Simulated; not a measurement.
# Where B sits on Rh(100)

B atoms on one face of a Rh(100) slab of four planes, one for every four atoms of the outermost plane. The atoms were relaxed with RPBE. Deeper planes are drawn paler.

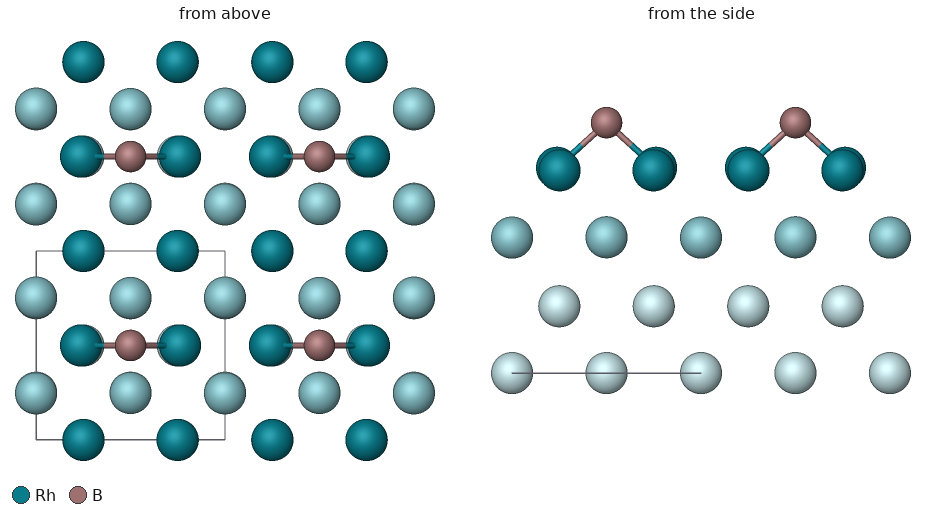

Each B sits on a bridge between two atoms, 1.32 Å above the outermost plane of Rh, with B–Rh distances of 1.91 Å. Whether another site would be lower in energy isn't told by this run.

Run time: 7.4 min on 4 threads of Arm Neoverse V1, shared host (relaxation of atoms and DOS, RPBE, BRh16, 17 atoms, k-mesh 6×6×1, cutoff 420 eV).
